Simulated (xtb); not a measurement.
**Molecular dynamics of C2H3Cl5O2V (charge −3) (part 1 of 2)**

- system: C2H3Cl5O2V, charge −3, multiplicity 3
- method: GFN2-xTB (xtb 6.7.1)

The geometry was optimised with GFN2-xTB.

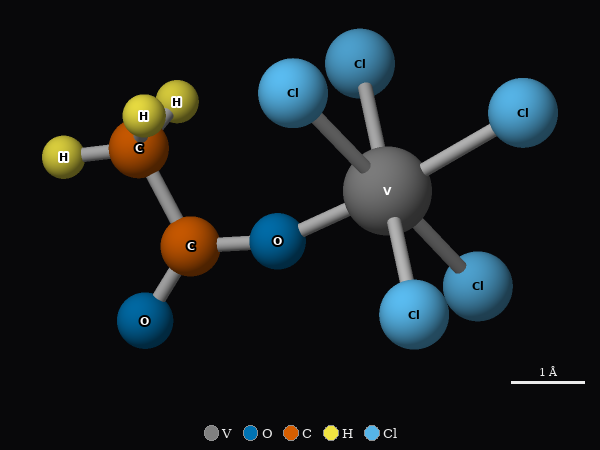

The starting structure (ball-and-stick view, seen at a tilt). Sticks mark near contacts. Bond lengths as drawn: Cl–V 2.26 to 2.52 Å, C–C 1.54 Å, C–H 1.09 Å, C–O 1.24 to 1.26 Å and O–V 1.75 Å.

### Key numbers

```csv
quantity,value
outcome,finished
trajectory,"10 frames kept, 180 fs"
electrons treated,66
potential energy (first step),−39.360516 hartree
dispersion energy (first step),−0.019645 hartree
basis functions (first step),79
hardware,"1 thread of Intel Xeon @ 2.70GHz, 189 GiB of memory available, shared host"
wall time,24 s
peak memory,0.072 GiB
```

### Remarks

Settings chosen away from the usual ones: method = gfn2-xtb; task = md; geo = {"prev": "A"}; x = {"md_temperature": 500, "md_time": 0.2, "time_step": 0.25, "md_dump": 20, "hydrogen_mass": 1, "shake": 0, "nvt": "false"}. The record of the run, not the program, notes: no spin polarisation: high-spin states lie too high. So short a trajectory is not equilibrated.

### Input file (geom.xyz)
```
13

V      0.15571500     0.32383700    -1.55703500
O     -0.52117300    -0.56733900    -0.21329100
C     -0.73819000    -0.92640700     0.97058000
C      0.05666100    -0.12759200     2.02124200
O     -1.50602100    -1.83088400     1.34371300
H     -0.17296500    -0.48422300     3.02699000
H     -0.19894900     0.92613900     1.91042700
H      1.11795300    -0.23735800     1.79855100
Cl     1.13834600     1.58409300    -3.16117700
Cl     2.39685100     0.05100400    -0.44510100
Cl    -2.00144400     0.56381400    -2.62919400
Cl    -0.26102400     2.41379200    -0.21875200
Cl     0.53424200    -1.68887600    -2.84695200
```

### File input.inp
```
$md
   temp=500
   time=0.2
   step=0.25
   dump=20
   hmass=1
   shake=0
   nvt=false
$end
```

Run as:
```bash
xtb --md --gfn2 --chrg -3 -u 2 -I input.inp -P 1 -- geom.xyz > xtb.out
```

### What the program printed
```
* xtb version 6.7.1
   ID    Z sym.   atoms
    1   23 V      1
    2    8 O      2, 5
    3    6 C      3, 4
    4    1 H      6-8
    5   17 Cl     9-13

           -------------------------------------------------
          |                Calculation Setup                |
           -------------------------------------------------

          program call               : xtb --md --gfn2 --chrg -3 -u 2 -I input.inp -P 1 -- geom.xyz
          coordinate file            : geom.xyz
          omp threads                :                     1

           -------------------------------------------------
          |                 G F N 2 - x T B                 |
           -------------------------------------------------

      * Hamiltonian:
        H0-scaling (s, p, d)           1.850000    2.230000    2.230000
        zeta-weighting                 0.500000
      * Dispersion:
        s8                             2.700000
        a1                             0.520000
        a2                             5.000000
        s9                             5.000000
      * Repulsion:
        kExp                           1.500000    1.000000
        rExp                           1.000000
      * Coulomb:
        alpha                          2.000000
        third order                    shell-resolved
        anisotropic                    true
        a3                             3.000000
        a5                             4.000000
        cn-shift                       1.200000
        cn-exp                         4.000000
        max-rad                        5.000000

          ...................................................
          :                      SETUP                      :
          :.................................................:
          :  # basis functions                  79          :
          :  # atomic orbitals                  73          :
          :  # shells                           29          :
          :  # electrons                        66          :
          :  max. iterations                   250          :
          :  Hamiltonian                  GFN2-xTB          :
          :  restarted?                      false          :
          :  GBSA solvation                  false          :
          :  PC potential                    false          :
          :  electronic temp.          300.0000000     K    :
          :  accuracy                    1.0000000          :
          :  -> integral cutoff          0.2500000E+02      :
          :  -> integral neglect         0.1000000E-07      :
          :  -> SCF convergence          0.1000000E-05 Eh   :
          :  -> wf. convergence          0.1000000E-03 e    :
          :  Broyden damping             0.4000000          :
          :  net charge                         -3          :
          :  unpaired electrons                  2          :
          ...................................................

 iter      E             dE          RMSdq      gap      omega  full diag
   1    -32.5898968 -0.325899E+02  0.184E+01    0.14       0.0  T
   2    -32.6993151 -0.109418E+00  0.184E+01    2.60       1.0  T
   3    -37.9371382 -0.523782E+01  0.102E+01    0.30       1.0  T
   4    -38.5189621 -0.581824E+00  0.778E+00    0.39       1.0  T
   5    -37.3320365  0.118693E+01  0.118E+01    0.22       1.0  T
   6    -38.1821330 -0.850097E+00  0.904E+00    0.27       1.0  T
   7    -38.8180125 -0.635880E+00  0.645E+00    0.27       1.0  T
   8    -39.4444900 -0.626478E+00  0.227E+00    0.33       1.0  T
   9    -39.4326976  0.117924E-01  0.198E+00    0.33       1.0  T
  10    -39.4724982 -0.398005E-01  0.989E-01    0.33       1.0  T
  11    -39.4816437 -0.914548E-02  0.607E-01    0.34       1.0  T
  12    -39.4848864 -0.324278E-02  0.301E-01    0.34       1.0  T
  13    -39.4834619  0.142453E-02  0.362E-01    0.35       1.0  T
  14    -39.4849031 -0.144116E-02  0.192E-01    0.35       1.0  T
  15    -39.4848581  0.450197E-04  0.117E-01    0.35       1.0  T
  16    -39.4849596 -0.101541E-03  0.545E-02    0.34       1.0  T
  17    -39.4849703 -0.106931E-04  0.360E-02    0.35       1.0  T
  18    -39.4849807 -0.104111E-04  0.991E-03    0.35       2.8  T
  19    -39.4849809 -0.235697E-06  0.130E-02    0.35       2.1  T
  20    -39.4849803  0.634899E-06  0.941E-03    0.35       2.9  T
  21    -39.4849806 -0.340060E-06  0.700E-03    0.35       4.0  T
  22    -39.4849813 -0.620493E-06  0.227E-03    0.35      12.2  T
  23    -39.4849813 -0.620798E-07  0.126E-03    0.35      22.0  T
  24    -39.4849813  0.174286E-07  0.159E-03    0.35      17.5  T
  25    -39.4849813 -0.282018E-07  0.683E-04    0.35      40.6  T
  26    -39.4849813 -0.533698E-08  0.143E-04    0.35     194.3  T

   *** convergence criteria satisfied after 26 iterations ***

         #    Occupation            Energy/Eh            Energy/eV
      -------------------------------------------------------------
         1        2.0000           -0.6706157             -18.2484
       ...           ...                  ...                  ...
        28        2.0000           -0.0142990              -0.3891
        29        2.0000           -0.0139902              -0.3807
        30        2.0000           -0.0119962              -0.3264
        31        2.0000           -0.0095526              -0.2599
        32        2.0000           -0.0093650              -0.2548
        33        1.0000            0.0493576               1.3431
        34        0.9987            0.0608007               1.6545 (HOMO)
        35        0.0013            0.0734954               1.9999 (LUMO)
        36                          0.1038601               2.8262
        37                          0.1698422               4.6216
        38                          0.1737100               4.7269
        39                          0.4483127              12.1992
       ...                                ...                  ...
        73                          1.6713471              45.4797
      -------------------------------------------------------------
                  HL-Gap            0.0126947 Eh            0.3454 eV
             Fermi-level            0.0437260 Eh            1.1898 eV

 transition dipole moment (au) for excitation:          33          34
     X       Y       Z
  -0.0049   0.0045   0.0004  total (au/Debye):    0.007   0.017
 dE (eV)             :    0.311
 oscillator strength :  0.47871E-06

 SCC (total)                   0 d,  0 h,  0 min,  0.051 sec
 SCC setup                      ...        0 min,  0.000 sec (  0.225%)
 Dispersion                     ...        0 min,  0.000 sec (  0.111%)
 classical contributions        ...        0 min,  0.000 sec (  0.040%)
 integral evaluation            ...        0 min,  0.005 sec (  8.909%)
 iterations                     ...        0 min,  0.031 sec ( 60.878%)
 molecular gradient             ...        0 min,  0.009 sec ( 17.667%)
 printout                       ...        0 min,  0.006 sec ( 12.128%)

         :::::::::::::::::::::::::::::::::::::::::::::::::::::
         ::                     SUMMARY                     ::
         :::::::::::::::::::::::::::::::::::::::::::::::::::::
         :: total energy             -39.360516139300 Eh    ::
         :: gradient norm              0.000019929173 Eh/a0 ::
         :: HOMO-LUMO gap              0.345439267310 eV    ::
         ::.................................................::
         :: SCC energy               -39.484862053550 Eh    ::
         :: -> isotropic ES            0.811505678063 Eh    ::
         :: -> anisotropic ES         -0.077669577049 Eh    ::
         :: -> anisotropic XC         -0.050318988612 Eh    ::
         :: -> dispersion             -0.019645121006 Eh    ::
         :: repulsion energy           0.124345914250 Eh    ::
         :: add. restraining           0.000000000000 Eh    ::
         :: total charge              -3.000000000000 e     ::
         :::::::::::::::::::::::::::::::::::::::::::::::::::::

           -------------------------------------------------
          |                Property Printout                |
           -------------------------------------------------

    * Orbital Energies and Occupations
```
